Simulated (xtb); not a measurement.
C$_{3}$H$_{5}$ClF$_{3}$NiP: geometry relaxation (part 4 of 4)

The same run, continued: C$_{3}$H$_{5}$ClF$_{3}$NiP (Ni(allyl)Cl(PF3)); GFN1-xTB (xtb 6.7.1 later snapshot). 

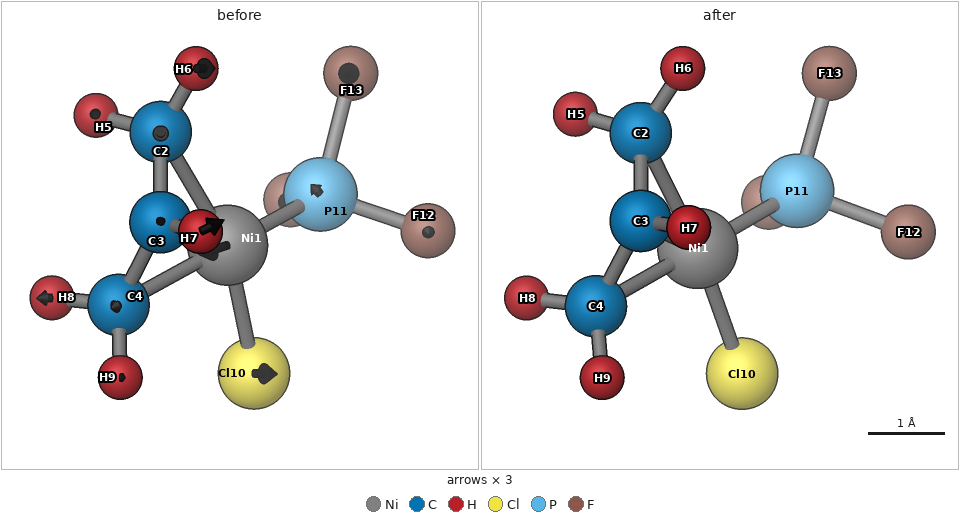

**Figure 1.** Before (left) and after (right) the relaxation, at one scale (ball-and-stick view, seen at a tilt). The black arrows give the displacements, magnified 3 times. After 13 geometry steps the energy has fallen by 53.0 kJ/mol. Ni1 moves most after the best rigid fit: 0.18 Å. By element the largest moves are Ni 0.18 Å, F 0.15 Å, H 0.14 Å, Cl 0.14 Å, C 0.08 Å, P 0.07 Å. Among the contacts that change: P11–F14 1.688 → 1.581 Å, P11–F12 1.513 → 1.581 Å, P11–F13 1.683 → 1.627 Å, C2–H5 1.142 → 1.087 Å. Among the angles that change: C2–Ni1–Cl10 162.8° → 173.3°, C4–Ni1–P11 163.8° → 174.0°, F13–P11–F14 86.9° → 94.8°. (Atoms are counted from 1 in the order of the input.)

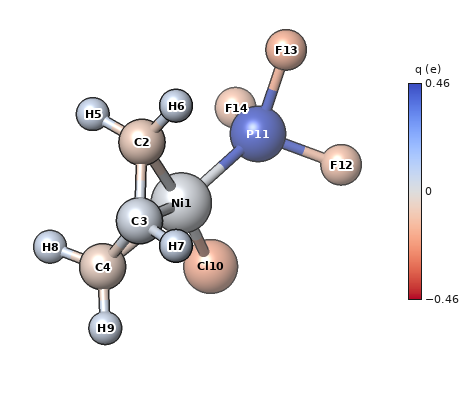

**Figure 2.** Mulliken charges, as the colour of each atom (ball-and-stick view, seen at a tilt; atoms are numbered from 1 in the order of the input). By element: Ni +0.02, C −0.07 to +0.03, H +0.05 to +0.06, Cl −0.20, P +0.44 and F −0.18 to −0.13 e.

This output came from the following input.

### The input (geom.xyz)
```
14
start
Ni     0.31230    -0.09498    -0.21220
C     -0.63569     0.74795     1.32112
C      0.67822     0.36267     1.60797
C      0.99813    -0.97095     1.38849
H     -1.48234     0.00014     1.48715
H     -0.92838     1.74192     1.38096
H      1.43099     1.05100     1.80732
H      0.33088    -1.73049     1.66305
H      2.04519    -1.28125     1.57823
Cl     1.09643    -1.51761    -1.56862
P     -0.64616     0.30879    -2.04733
F      0.16099     0.85369    -3.20554
F     -1.89634     1.41840    -2.23986
F     -1.61145    -0.78785    -2.89359
```

### File xtb.inp
```
$opt
   hessian=lindh
$end
```

Run as:
```bash
xtb geom.xyz --gfn 1 --input xtb.inp --opt tight -P 1 > run.log 2> xtb.err
```

### Results in brief

```csv
quantity,value
outcome,converged
electrons treated,60
total energy,−35.638667 hartree
dispersion energy,−0.006927 hartree
basis functions,64
HOMO,−11.55 eV
LUMO,−9.07 eV
dipole moment,5.83 D
hardware,"1 thread of Arm Neoverse V1, 24 GiB of memory available, shared host"
peak memory,0.073 GiB
```

Settings noted for this run: method = gfn1-xtb; task = optimise; x = {"model_hessian": "lindh"}; opt_level = tight; partner = base.

Time and hardware: the xtb run behind this (14 atoms in its input) needed 0.28 s on one thread of Arm Neoverse V1. The machine was shared with other jobs, which can slow a run.
